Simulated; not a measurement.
**SiC/Be2C/NbB2: a contact from a semiconductor to a metal**

Is SiC/Be2C/NbB2 a contact for electrons or for holes? The semiconductor is SiC zinc blende(111), undoped, with its far face capped by hydrogen, and the metal is NbB2 AlB2(0001), with Be2C fluorite(111) between them (whole trilayers). After relaxation the nearest pair at the metal is B–C at 1.86 Å, along the normal. The common net has a side of 3.097 Å, which strains the semiconductor by +0.0 %, the layer between by +1.1 % and the metal by -0.4 %, against typed lattice constants near PBE's. The first steps treat the bulk crystals alone.

Main program and level: unnamed code; PBE DFT, plane waves, PAW files, in the first sound run; inputs show where later runs differ.

## 1. Set-up

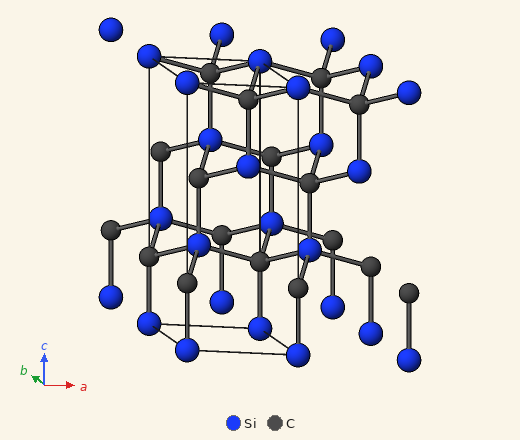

The starting structure, seen slightly off an axis (silicon blue, carbon dark grey). 2×2×1 cells are drawn. Bonds to atoms that aren't drawn are left out. Some periodic images of atoms are drawn too.

## 2. The strained electrode, 6 atoms, electrode SiC zinc blende(111)

The electrode is held to the junction's net and relaxed along the normal; its spacing is used for the ideal lead layers.

input.yaml reads:

```yaml
crystal:
  lattice:
    - [3.097, 0.0, 0.0]
    - [-1.5485, 2.6820806755, 0.0]
    - [0.0, 0.0, 7.5866014998]
  atoms:
    - { symbol: Si, position: [0.0, 0.0, 0.0] }
    - { symbol: C, position: [0.0, 0.0, 0.25] }
    - { symbol: Si, position: [0.3333333333, 0.6666666667, 0.3333333333] }
    - { symbol: C, position: [0.3333333333, 0.6666666667, 0.5833333333] }
    - { symbol: Si, position: [0.6666666667, 0.3333333333, 0.6666666667] }
    - { symbol: C, position: [0.6666666667, 0.3333333333, 0.9166666667] }
kpoints:
  mp_grid: { grid: [12, 12, 4] }
scf:
  occupations: { method: fermi_dirac, width: 0.1 }
  max_iter: 150
hamiltonian:
  xc: pbe
relax:
  f_tol: 0.01
  max_steps: 40
  cell: { fix: [a, b, angles] }
```

On the command line:

```
> dft run input.yaml --threads 4 --pin off --max-ram 16384MiB --backend cpu --events-out ev --progress --plain --runs-dir out
```

Numbers of over 12 decimals in the logs are rounded to 6 here.

Output:

```text
Engine: dft, aarch64-unknown-linux-gnu
Pseudopotentials: kind: paw
Pseudopotential: Si, paw, valence charge 4, recommended cutoff 420 eV (normal), Si.paw
Pseudopotential: C, paw, valence charge 4, recommended cutoff 420 eV (normal), C.paw
Functional definition: PBE
  parameter kappa = 0.804
  parameter beta = 0.066725
  exchange = pbe_x(kappa = kappa, mu = beta*pi^2/3)
  correlation = pbe_c(beta = beta)
Crystal: 6 atoms, lattice volume = 63.017 Å³
Basis set: ecut = 420 eV, 1225 PW (Γ), exchange–correlation on 48×48×108 points (8 copies of the dense FFT grid, shifted against one another)
Bands: 18, of which v1, the nominal top of the filled ones, is band 12 counted from 1 (11 counted from 0)
Symmetry: 18 space group operations
Space group: R3m (ITA 160), of the structure as read, at distance tolerance 4.0e-5 Å
k-points: 69 of 576 (time reversal used)
Non-local potential: Si, projectors of the file, l = 0: 2, l = 1: 2, l = 2: 2
Non-local potential: C, projectors of the file, l = 0: 2, l = 1: 2, l = 2: 1
PAW form: soft (Blöchl's): semilocal exchange-correlation on the pseudo side does not see the compensation charge
PAW one-centre angular grid: Si, 110 points (default); XC on 64 Gauss nodes
PAW one-centre angular grid: C, 110 points (default); XC on 64 Gauss nodes
Initial density: superposition of atomic densities (neutral atoms: chi_scale 0, normalization atom), corrected by the library's trained network
Initial wavefunctions: pseudopotential atomic-orbital guess
Functional: x = pbe(κ = 0.804, μ = 0.219515), c = pbe(β = 0.066725)
SCF iter   1: F=—  HF=-2661.480583 eV  |F-HF|=—  |Δ(HF+E_count)|=         —  Δρ=2.38e-3  dr2=3.80e-3  ethr=1.77e-3  ⟨swp⟩=5.7  Hψ=7146  notcnv=0
preconditioner: auto → none  [insulator: Δε(μ)=1.348 eV  Ē_g=11.854 eV  σ=0.100 eV  W_gap=1.00  n_scr=4 (ndim 8)  ℏωp=22.9 eV  f_vac=0.000  D(μ)=0.00/eV (n_scr^D=0)  ε∞_Penn≈4.7]
SCF iter   2: F=—  HF=-2661.480514 eV  |F-HF|=—  |Δ(HF+E_count)|=   6.86e-5  Δρ=5.54e-4  dr2=5.85e-5  ethr=1.58e-5  ⟨swp⟩=2.3  Hψ=2590  notcnv=0
SCF iter   3: F=—  HF=-2661.480679 eV  |F-HF|=—  |Δ(HF+E_count)|=   1.65e-4  Δρ=2.58e-4  dr2=1.20e-5  ethr=2.44e-7  ⟨swp⟩=2.8  Hψ=1980  notcnv=0
iter 4 did not close the SCF: its close was put off for the readings that it lacked (scf_convergence_deferred on its scf_iter line)
SCF iter   4: F=-2661.480725 eV  HF=-2661.480725 eV  |F-HF|=1.88e-7  |Δ(HF+E_count)|=   4.61e-5  Δρ=1.36e-5  dr2=5.17e-8  ethr=5.01e-8  ⟨swp⟩=2.0  Hψ=1946  notcnv=0
iter 5 did not close the SCF: its close was put off for the readings that it lacked (scf_convergence_deferred on its scf_iter line)
SCF iter   5: F=-2661.480725 eV  HF=-2661.480725 eV  |F-HF|=7.41e-10  |Δ(HF+E_count)|=   2.12e-7  Δρ=1.49e-6  dr2=9.24e-10  ethr=2.16e-10  ⟨swp⟩=2.0  Hψ=1968  notcnv=0
SCF iter   6: F=-2661.480725 eV  HF=-2661.480725 eV  |F-HF|=3.09e-11  |Δ(HF+E_count)|=  8.72e-10  Δρ=2.40e-7  dr2=2.16e-11  ethr=3.85e-12  ⟨swp⟩=1.4  Hψ=3467  notcnv=0
SCF 1 converged in 6 iterations: F = -2661.480725 eV  dr2 = 2.16e-11
  greatest PAW one-centre occupation: 0.643 electrons in one spin orbital (limit 2), on the C atom at site 5 (counted from 0), in its partial waves of l = 0
relax step   1: F+E_penalty+E_count = -2661.48072521 eV  Δ(F+E_penalty+E_count) = +0.000e0 eV  max|allowed force component| = 6.019e-4 eV/Å  Δτ_max = 0.0000 Å  P = -0.028 GPa  Ω = 63.017 Å³  fix = [a, b, alpha, beta, gamma]  reactions: a -0.015, b -0.015 GPa  (6 SCF iters, dr2 threshold 1.00e-7 eV, accepted)
Crystal: 6 atoms, lattice volume = 63.013 Å³
Initial density: handed on by an earlier stage of this run
Initial wavefunctions: those handed on with the density
iter 1 solved again at ethr=1.37e-9 eV; its pass at ethr=3.10e-3 eV (dr2=3.29e-7 eV) is discarded
SCF iter   1: F=—  HF=-2661.480711 eV  |F-HF|=—  |Δ(HF+E_count)|=         —  Δρ=2.20e-5  dr2=3.34e-7  ethr=1.37e-9  ⟨swp⟩=2.7  Hψ=6870  notcnv=0
preconditioner: auto → none  [insulator: Δε(μ)=1.373 eV  Ē_g=11.864 eV  σ=0.100 eV  W_gap=1.00  n_scr=4 (ndim 8)  ℏωp=22.9 eV  f_vac=0.000  D(μ)=0.00/eV (n_scr^D=0)  ε∞_Penn≈4.7]
SCF iter   2: F=—  HF=-2661.480735 eV  |F-HF|=—  |Δ(HF+E_count)|=   2.39e-5  Δρ=5.92e-6  dr2=1.72e-8  ethr=1.37e-9  ⟨swp⟩=2.0  Hψ=2070  notcnv=0
iter 3 did not close the SCF: its close was put off for the readings that it lacked (scf_convergence_deferred on its scf_iter line)
SCF iter   3: F=-2661.480735 eV  HF=-2661.480735 eV  |F-HF|=8.64e-11  |Δ(HF+E_count)|=   4.45e-9  Δρ=1.91e-6  dr2=1.30e-9  ethr=7.19e-11  ⟨swp⟩=2.1  Hψ=2054  notcnv=0
iter 4 did not close the SCF: its close was put off for the readings that it lacked (scf_convergence_deferred on its scf_iter line)
SCF iter   4: F=-2661.480735 eV  HF=-2661.480735 eV  |F-HF|=1.64e-11  |Δ(HF+E_count)|=  2.50e-11  Δρ=3.09e-7  dr2=2.37e-11  ethr=5.40e-12  ⟨swp⟩=2.0  Hψ=2072  notcnv=0
iter 5 did not close the SCF: its close was put off for the readings that it lacked (scf_convergence_deferred on its scf_iter line)
SCF iter   5: F=-2661.480735 eV  HF=-2661.480735 eV  |F-HF|=9.09e-13  |Δ(HF+E_count)|=  1.86e-11  Δρ=2.91e-8  dr2=3.26e-13  ethr=1.00e-12  ⟨swp⟩=1.0  Hψ=1242  notcnv=0
iter 6 did not close the SCF: its close was put off for the readings that it lacked (scf_convergence_deferred on its scf_iter line)
SCF iter   6: F=-2661.480735 eV  HF=-2661.480735 eV  |F-HF|=4.55e-13  |Δ(HF+E_count)|=  4.55e-13  Δρ=5.73e-9  dr2=1.10e-14  ethr=1.00e-12  ⟨swp⟩=1.0  Hψ=1242  notcnv=0
SCF iter   7: F=-2661.480735 eV  HF=-2661.480735 eV  |F-HF|=0.00e0  |Δ(HF+E_count)|=  1.36e-12  Δρ=1.24e-9  dr2=7.56e-16  ethr=1.00e-12  ⟨swp⟩=1.0  Hψ=2760  notcnv=0
SCF 2 converged in 7 iterations: F = -2661.480735 eV  dr2 = 7.56e-16
relax step   2: F+E_penalty+E_count = -2661.48073472 eV  Δ(F+E_penalty+E_count) = -9.504e-6 eV  max|allowed force component| = 1.022e-3 eV/Å  Δτ_max = 0.0000 Å  P = -0.011 GPa  Ω = 63.013 Å³  energy of the carried Pulay correction = +8.637e-6 eV  fix = [a, b, alpha, beta, gamma]  reactions: a -0.010, b -0.010 GPa  (7 SCF iters, dr2 threshold 7.10e-9 eV, accepted)
Initial wavefunctions: pseudopotential atomic-orbital guess (no wavefunctions were taken with the density)
iter 1 solved again at ethr=7.88e-8 eV; its pass at ethr=3.10e-3 eV (dr2=1.89e-5 eV) is discarded
SCF iter   1: F=—  HF=-2661.480711 eV  |F-HF|=—  |Δ(HF+E_count)|=         —  Δρ=4.10e-6  dr2=4.73e-9  ethr=7.88e-8  ⟨swp⟩=3.0  Hψ=10492  notcnv=0
eigensolver tolerance schedule: the retry pair's looser diagonalisation over-reported the residual by 3996.91 of it (diagonalisation noise at 0.11 of the residual, at the tolerance the schedule requests for it); recorded, not acted on — ethr = c·dr2/N_el stays at c = 1.0e-1
SCF iter   2: F=—  HF=-2661.480735 eV  |F-HF|=—  |Δ(HF+E_count)|=   2.40e-5  Δρ=2.24e-6  dr2=1.79e-9  ethr=1.97e-11  ⟨swp⟩=3.0  Hψ=2815  notcnv=0
SCF iter   3: F=—  HF=-2661.480735 eV  |F-HF|=—  |Δ(HF+E_count)|=  2.13e-10  Δρ=1.44e-6  dr2=6.54e-10  ethr=7.44e-12  ⟨swp⟩=1.0  Hψ=1242  notcnv=0
SCF iter   4: F=—  HF=-2661.480735 eV  |F-HF|=—  |Δ(HF+E_count)|=  4.27e-11  Δρ=9.20e-7  dr2=2.44e-10  ethr=2.73e-12  ⟨swp⟩=1.0  Hψ=1242  notcnv=0
SCF iter   5: F=—  HF=-2661.480735 eV  |F-HF|=—  |Δ(HF+E_count)|=  1.82e-12  Δρ=7.00e-7  dr2=1.37e-10  ethr=1.02e-12  ⟨swp⟩=1.0  Hψ=1242  notcnv=0
SCF iter   6: F=—  HF=-2661.480735 eV  |F-HF|=—  |Δ(HF+E_count)|=  9.09e-13  Δρ=5.39e-7  dr2=8.16e-11  ethr=1.00e-12  ⟨swp⟩=1.0  Hψ=1242  notcnv=0
iter 7 did not close the SCF: its close was put off for the readings that it lacked (scf_convergence_deferred on its scf_iter line)
SCF iter   7: F=-2661.480735 eV  HF=-2661.480735 eV  |F-HF|=1.82e-12  |Δ(HF+E_count)|=  9.09e-13  Δρ=2.86e-7  dr2=2.31e-11  ethr=1.00e-12  ⟨swp⟩=1.0  Hψ=1242  notcnv=0
iter 8 did not close the SCF: its close was put off for the readings that it lacked (scf_convergence_deferred on its scf_iter line)
SCF iter   8: F=-2661.480735 eV  HF=-2661.480735 eV  |F-HF|=4.55e-13  |Δ(HF+E_count)|=  9.09e-13  Δρ=1.04e-7  dr2=3.04e-12  ethr=1.00e-12  ⟨swp⟩=1.0  Hψ=1242  notcnv=0
iter 9 did not close the SCF: its close was put off for the readings that it lacked (scf_convergence_deferred on its scf_iter line)
SCF iter   9: F=-2661.480735 eV  HF=-2661.480735 eV  |F-HF|=4.55e-13  |Δ(HF+E_count)|=  9.09e-13  Δρ=3.64e-8  dr2=3.63e-13  ethr=1.00e-12  ⟨swp⟩=1.0  Hψ=1242  notcnv=0
iter 10 did not close the SCF: its close was put off for the readings that it lacked (scf_convergence_deferred on its scf_iter line)
SCF iter  10: F=-2661.480735 eV  HF=-2661.480735 eV  |F-HF|=1.36e-12  |Δ(HF+E_count)|=  4.55e-13  Δρ=3.81e-10  dr2=8.67e-17  ethr=1.00e-12  ⟨swp⟩=1.0  Hψ=1242  notcnv=0
SCF iter  11: F=-2661.480735 eV  HF=-2661.480735 eV  |F-HF|=9.09e-13  |Δ(HF+E_count)|=  9.09e-13  Δρ=4.02e-10  dr2=8.26e-17  ethr=1.00e-12  ⟨swp⟩=1.0  Hψ=2766  notcnv=0
SCF 3 converged in 11 iterations: F = -2661.480735 eV  dr2 = 8.26e-17
relax step   3: F+E_penalty+E_count = -2661.48073472 eV  Δ(F+E_penalty+E_count) = +2.274e-12 eV  max|allowed force component| = 1.022e-3 eV/Å  Δτ_max = 0.0000 Å  P = -0.012 GPa  Ω = 63.013 Å³  fix = [a, b, alpha, beta, gamma]  reactions: a -0.011, b -0.011 GPa  stress off target by 1.37e-2 GPa on what of the cell is left free  SCF on the basis re-selected at this cell (its energy is not comparable with the rows above)  (11 SCF iters)
basis re-selected at this cell: Δ(F+E_penalty+E_count) = +2.274e-12 eV, ΔP = -0.000 GPa vs the last step (what re-selecting the basis moved, of the pressure what is left beyond the Pulay correction that the steps carried, after the strain that the cell walked since its last selection, with what the two solves' SCF thresholds leave and, on support functions, any second-order correction that the steps lacked; it is no  [...]
SCF converged after 11 iterations
Free energy (F): -2661.480735 eV
Harris-Foulkes:  -2661.480735 eV  (|F-HF|=9.09e-13)
Internal energy: -2661.480680 eV  (E = F + TS)
E sigma→0 (E₀):  -2661.480708 eV
Entropy (-TS):   -0.000054 eV (-0.009 meV/atom)
Fermi energy:    10.071551 eV
--- Per-component energies (eV) ---
  E_band       = 82.509951
  E_kinetic    = 404.742827
  E_local      = -315.956988  (includes V_loc(G=0)·N_el)
  E_nonlocal   = 154.990211
  E_hartree    = 96.611039
  E_xc         = -315.708293
  E_vxc        = -327.066085  (∫ρ·V_xc dr)
  E_paw        = -1836.062422  (= ΣΔE_a)
  E_vpaw       = -27.422126  (= ΣTr[D̂ρ^β])
  E_aug_tail   = 0.000034  (compensation charges beyond the density's cutoff)
  E_ewald      = -850.097088
  E_smearing   = -0.000054  (= −TS)
  E_closure    = 0.000000  (closes the sum)
  Σ components = -2661.480735   (vs F -2661.480735, Δ=0.00e0)
--- Forces (eV/Å), atoms counted from 1 ---
  atom   1  Si    -0.00000000     0.00000000     0.00102225
  atom   2  C      0.00000000    -0.00000000    -0.00102214
  atom   3  Si    -0.00000000     0.00000000     0.00102225
  atom   4  C      0.00000000    -0.00000000    -0.00102214
  atom   5  Si    -0.00000000     0.00000000     0.00102225
  atom   6  C      0.00000000    -0.00000000    -0.00102214
  max |Σ_I F_I| component: 3.54e-7 eV/Å
--- Stress (GPa, compression-positive) ---
       -0.010601       0.000000      -0.000000
        0.000000      -0.010601      -0.000000
       -0.000000      -0.000000      -0.013740
  P = ⅓ Tr σ = -0.0116 GPa (-0.116 kbar)
--- Relaxed structure (2 steps of the walk, 2 accepted, 1 SCFs on fresh bases) ---
  F+E_penalty+E_count = -2661.48073472 eV   max|allowed force component| = 1.022e-3 eV/Å   (the final SCF, on the basis selected at the relaxed cell)
  cell:  # Å, volume = 63.0125 Å³
    - [3.097000, 0, 0]
    - [-1.548500, 2.682081, 0]
    - [0, 0, 7.586017]
  atoms:
    - { symbol: Si, position: [0, 0, -3.873759538431512e-6] }
    - { symbol: C, position: [0, 0, 0.250004] }
    - { symbol: Si, position: [0.333333, 0.666667, 0.333329] }
    - { symbol: C, position: [0.333333, 0.666667, 0.583337] }
    - { symbol: Si, position: [0.666667, 0.333333, 0.666663] }
    - { symbol: C, position: [0.666667, 0.333333, 0.916671] }
```

It took 5.2 s on 4 threads of Arm Neoverse V2, shared host; peak memory 0.42 GiB; 20 s of CPU time.

Little changed from the start: no atom moved by 0.005 Å and no cell edge by 0.1 %.

Numbers from this step:

| Quantity | Value |
| --- | --- |
| free energy | -2661.4807 eV |
| Fermi energy | 10.07 eV |
| pressure | -0.01165 GPa |

## 3. Layer spacing of the electrode, 3 atoms, electrode NbB2 AlB2(0001)

System of this step: NbB2. Symmetry: P6/mmm, No. 191, hexagonal system. Conventional cell: a = 3.097 Å, b = 3.097 Å, c = 3.330 Å, α = 90.00°, β = 90.00°, γ = 120.00°. Nb has 12 B at 2.44 Å nearest. B has 3 B at 1.79 Å and 6 Nb at 2.44 Å nearest. Farther neighbours are not listed.

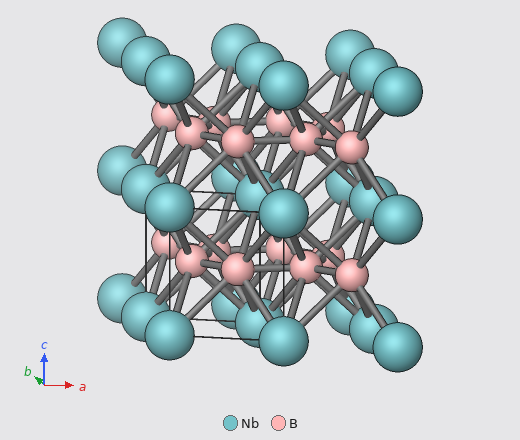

The cell of this step (niobium teal, boron pink). 2×2×2 cells are drawn. Some periodic images of atoms are drawn too.

The electrode is held to the junction's net and relaxed along the normal; its spacing is used for the ideal lead layers.

input.yaml, the sections that differ from step 2:

```yaml
crystal:
  lattice:
    - [3.097, 0.0, 0.0]
    - [-1.5485, 2.6820806755, 0.0]
    - [0.0, 0.0, 3.3297144695]
  atoms:
    - { symbol: Nb, position: [0.0, 0.0, 0.0] }
    - { symbol: B, position: [0.3333333333, 0.6666666667, 0.5] }
    - { symbol: B, position: [0.6666666667, 0.3333333333, 0.5] }
kpoints:
  mp_grid: { grid: [12, 12, 9] }
# scf, hamiltonian, relax: as in step 2
```

Output:

```text
[...]
Crystal: 3 atoms, lattice volume = 27.658 Å³
Basis set: ecut = 420 eV, 551 PW (Γ), exchange–correlation on 48×48×48 points (8 copies of the dense FFT grid, shifted against one another)
Bands: 14, of which v1, the nominal top of the filled ones, is band 10 counted from 1 (9 counted from 0)
Symmetry: 24 space group operations
[...]
k-points: 95 of 1296
[...]
SCF iter   1: F=—  HF=-4866.323134 eV  |F-HF|=—  |Δ(HF+E_count)|=         —  Δρ=1.35e-3  dr2=2.68e-4  ethr=1.77e-3  ⟨swp⟩=5.1  Hψ=7097  notcnv=0
[...]
SCF iter   6: F=-4866.322923 eV  HF=-4866.322923 eV  |F-HF|=1.68e-9  |Δ(HF+E_count)|=   2.40e-8  Δρ=4.29e-6  dr2=2.45e-9  ethr=2.91e-10  ⟨swp⟩=1.9  Hψ=4589  notcnv=0
SCF 1 converged in 6 iterations: F = -4866.322923 eV  dr2 = 2.45e-9
[...]
relax step   1: F+E_penalty+E_count = -4866.32292314 eV  Δ(F+E_penalty+E_count) = +0.000e0 eV  max|allowed force component| = 3.824e-16 eV/Å  Δτ_max = 0.0000 Å  P = +2.164 GPa  Ω = 27.658 Å³  fix = [a, b, alpha, beta, gamma]  reactions: a +2.456, b +2.456 GPa  (6 SCF iters, dr2 threshold 1.00e-7 eV, accepted)
Crystal: 3 atoms, lattice volume = 27.786 Å³
Basis set: ecut = 420 eV, 563 PW (Γ), exchange–correlation on 48×48×48 points (8 copies of the dense FFT grid, shifted against one another)
[...]
SCF iter   6: F=-4866.323204 eV  HF=-4866.323204 eV  |F-HF|=5.46e-12  |Δ(HF+E_count)|=  8.28e-11  Δρ=2.15e-7  dr2=8.87e-12  ethr=2.45e-12  ⟨swp⟩=1.0  Hψ=3690  notcnv=0
SCF 2 converged in 6 iterations: F = -4866.323204 eV  dr2 = 8.87e-12
relax step   2: F+E_penalty+E_count = -4866.32320431 eV  Δ(F+E_penalty+E_count) = -2.812e-4 eV  max|allowed force component| = 2.498e-16 eV/Å  Δτ_max = 0.0000 Å  P = +0.900 GPa  Ω = 27.786 Å³  energy of the carried Pulay correction = -1.598e-4 eV  fix = [a, b, alpha, beta, gamma]  reactions: a +1.583, b +1.583 GPa  (6 SCF iters, dr2 threshold 3.00e-7 eV, accepted)
Crystal: 3 atoms, lattice volume = 27.757 Å³
[...]
SCF iter   6: F=-4866.323283 eV  HF=-4866.323283 eV  |F-HF|=3.64e-12  |Δ(HF+E_count)|=  9.09e-13  Δρ=4.78e-8  dr2=4.33e-13  ethr=1.00e-12  ⟨swp⟩=1.0  Hψ=3040  notcnv=0
SCF 3 converged in 6 iterations: F = -4866.323283 eV  dr2 = 4.33e-13
relax step   3: F+E_penalty+E_count = -4866.32328305 eV  Δ(F+E_penalty+E_count) = -7.874e-5 eV  max|allowed force component| = 3.793e-16 eV/Å  Δτ_max = 0.0000 Å  P = +1.184 GPa  Ω = 27.757 Å³  energy of the carried Pulay correction = -1.236e-4 eV  fix = [a, b, alpha, beta, gamma]  reactions: a +1.779, b +1.779 GPa  (6 SCF iters, dr2 threshold 3.00e-7 eV, accepted)
[...]
SCF iter   8: F=-4866.323411 eV  HF=-4866.323411 eV  |F-HF|=9.09e-13  |Δ(HF+E_count)|=  9.09e-13  Δρ=1.59e-10  dr2=6.31e-18  ethr=1.00e-12  ⟨swp⟩=1.6  Hψ=3126  notcnv=0
SCF 4 converged in 8 iterations: F = -4866.323411 eV  dr2 = 6.31e-18
relax step   4: F+E_penalty+E_count = -4866.32341099 eV  Δ(F+E_penalty+E_count) = -1.279e-4 eV  max|allowed force component| = 3.793e-16 eV/Å  Δτ_max = 0.0000 Å  P = +1.190 GPa  Ω = 27.757 Å³  fix = [a, b, alpha, beta, gamma]  reactions: a +1.782, b +1.782 GPa  stress off target by 5.87e-3 GPa on what of the cell is left free  SCF on the basis re-selected at this cell (its energy is not comparable with the rows above)  (8 SCF iters)
basis re-selected at this cell: Δ(F+E_penalty+E_count) = -1.279e-4 eV, ΔP = +0.006 GPa vs the last step (what re-selecting the basis moved, of the pressure what is left beyond the Pulay correction that the steps carried, after the strain that the cell walked since its last selection, with what the two solves' SCF thresholds leave and, on support functions, any second-order correction that the steps lacked; it is no m [...]
SCF converged after 8 iterations
Free energy (F): -4866.323411 eV
[...]
Internal energy: -4866.289981 eV  (E = F + TS)
E sigma→0 (E₀):  -4866.306696 eV
Entropy (-TS):   -0.033430 eV (-11.143 meV/atom)
Fermi energy:    18.394717 eV
[...]
--- Stress (GPa, compression-positive) ---
        1.782196       0.000000      -0.000000
       -0.000000       1.782196      -0.000000
       -0.000000      -0.000000       0.005873
  P = ⅓ Tr σ = 1.1901 GPa (11.901 kbar)
--- Relaxed structure (3 steps of the walk, 3 accepted, 1 SCFs on fresh bases) ---
[...]
cell:  # Å, volume = 27.7567 Å³
    - [3.097000, 0, 0]
    - [-1.548500, 2.682081, 0]
    - [0, 0, 3.341604]
  atoms:
    - { symbol: Nb, position: [0, 0, 0] }
    - { symbol: B, position: [0.333333, 0.666667, 0.5] }
    - { symbol: B, position: [0.666667, 0.333333, 0.5] }
```

Run time: 1.9 s. Hardware: 4 threads; peak memory 0.34 GiB; 6.6 s of CPU time.

Relaxation path:

| step | energy less that of the first step (eV) | largest force component (eV/Å) | pressure (GPa) | volume (Å³) |
| --- | --- | --- | --- | --- |
| 1 | 0.0000 | 0.0000 | 2.16 | 27.66 |
| 2 | -0.0003 | 0.0000 | 0.90 | 27.79 |
| 3 | -0.0004 | 0.0000 | 1.18 | 27.76 |
| 4* | -0.0005 | 0.0000 | 1.19 | 27.76 |

Relaxation steps marked * repeat the geometry before them on a plane-wave basis chosen anew for their cell, so energy and pressure can jump there.

The run keeps the 24 symmetry operations that it works with, so distortions that break them were not tested.

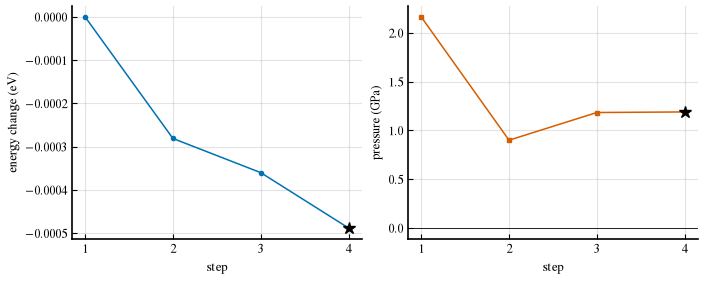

Energy and pressure along the relaxation. Stars mark steps on a basis chosen anew.

| conventional cell, symmetrised | before | after | change |
| --- | --- | --- | --- |
| a (Å) | 3.097 | 3.097 | -0.0 % |
| b (Å) | 3.097 | 3.097 | -0.0 % |
| c (Å) | 3.330 | 3.342 | +0.4 % |
| volume (Å³/atom) | 9.22 | 9.25 | +0.4 % |

Final coordinates:

```xyz
3
Lattice="3.0970 0.0000 0.0000 -1.5485 2.6821 0.0000 0.0000 0.0000 3.3416" Properties=species:S:1:pos:R:3 pbc="T T T"
Nb    0.0000    0.0000    0.0000
B     0.0000    1.7881    1.6708
B     1.5485    0.8940    1.6708
```

This step gave:

| Quantity | Value |
| --- | --- |
| free energy | -4866.3234 eV |
| Fermi energy | 18.39 eV |
| pressure | 1.190 GPa |

The cell grew by 0.4 % in volume.

(Continued in part 2 of 5.)

[Logs are printed without paths, hosts, clocks, repeated set-up lines and the standing remarks that a program may print on its own settings, such as how far it seeks lower states.]

[Hosts, paths, dates, database ids (printed as entryN), source tags and the programs' standing remarks are cut or masked in the printed files.]
